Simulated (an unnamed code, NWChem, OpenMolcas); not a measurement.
**Abstraction of Cl: MgHCl + C4H9 → MgH + C4H9Cl**

Species: MgHCl `[MgH][Cl]`, singlet; C4H9 (1-butyl radical) `[CH2]CCC`, doublet; MgH, doublet; C4H9Cl (1-chlorobutane) `CCCCCl`, singlet. A radical takes Cl: the energy is the difference in strength between the Mg–Cl bond broken and the C–Cl bond made.

Shapes, held fixed at every level: PBE0-D4/def2-TZVP. Flexible molecules stand in one conformer, not always the lowest. Programs: unnamed code, NWChem 7.3.0, OpenMolcas 26.06. A level may come from different programs for different species; with the same settings they agree closely. The zero-point and thermal change to 298 K, harmonic and unscaled (PBE0-D4/def2-TZVP), is +8.8 kJ/mol.

```csv
level,kind,ΔH(298 K) (kJ/mol)
HF/def2-SVP,Hartree–Fock,+166.0
PBE-D4/def2-TZVPP,GGA,+101.8
B3LYP/6-31G* (spherical functions),global hybrid,+118.1
B3LYP-D4/def2-TZVPP,global hybrid,+120.8
PBE0-D4/def2-TZVPP,global hybrid,+110.8
wB97M-V/def2-TZVPP,range-separated hybrid,+125.7
B2PLYP/def2-TZVPP,double hybrid,+126.2
MP2/def2-TZVPP,perturbation theory,+109.0
```

MP2/def2-TZVPP gives ΔH(298 K) = +109.0 kJ/mol; the levels span +101.8 to +166.0. The median of the levels is +119.4. No measured value is set beside it here. Open shells run unrestricted unless RO is named. Correlated rows may include outer-core shells of Mg, which these sets cover unevenly.

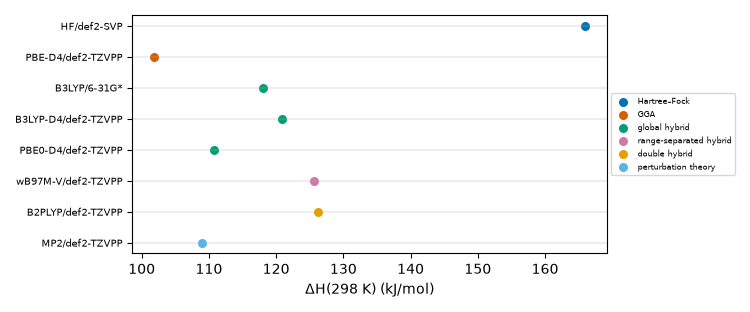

The values of the table, level by level.

Run times: PBE-D4/def2-TZVPP single point in the unnamed code (4 runs, 2 to 14 atoms), 0.4 to 3.4 s each on 2 to 4 threads. Some hosts were shared with other jobs. The unnamed code was a development build.
